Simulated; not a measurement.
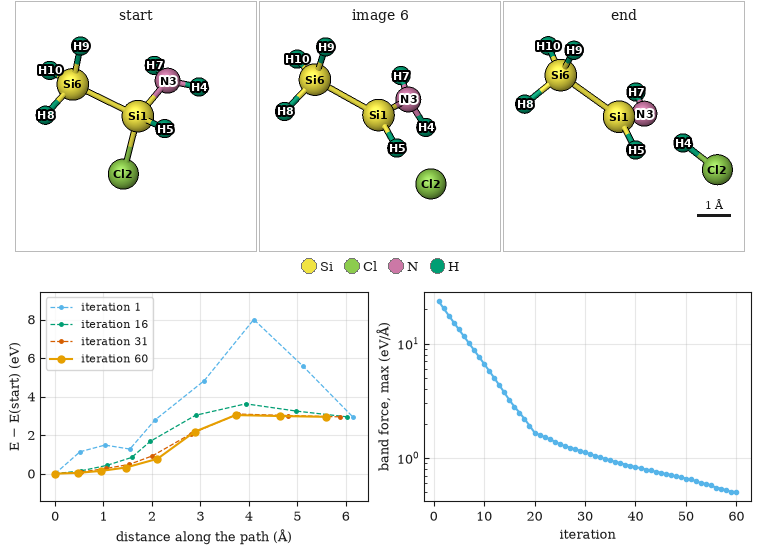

A nudged-elastic-band calculation for Si2NH6Cl. Images are numbered from 0 (start) to 8 (end). The plot follows the band through its iterations. A ball-and-stick model, seen at a tilt.

Computed with RKS PBE0/6-31G*. Set-up: 7 movable images; climbing image; force threshold 0.05 eV/Å; iteration limit 60; optimiser FIRE; largest step 0.02 Å; starting path through a guess of the saddle point.

### Judge this run.

The result isn't final. The band hadn't converged when the run stopped after 60 iterations. The largest component of the band force went from 23 to 0.51 eV/Å. The barrier read from it is provisional, though the highest image hardly moved in the last two iterations. The step length is far from the usual. The first iteration put the highest image at 8.00 eV. Forward barrier 3.04 eV, backward barrier 0.09 eV, with image 6 at the top; the reaction energy is +2.95 eV.

The run took 15 min on 2 threads of Arm Neoverse V1, with other jobs on the host, peak memory 0.18 GiB.
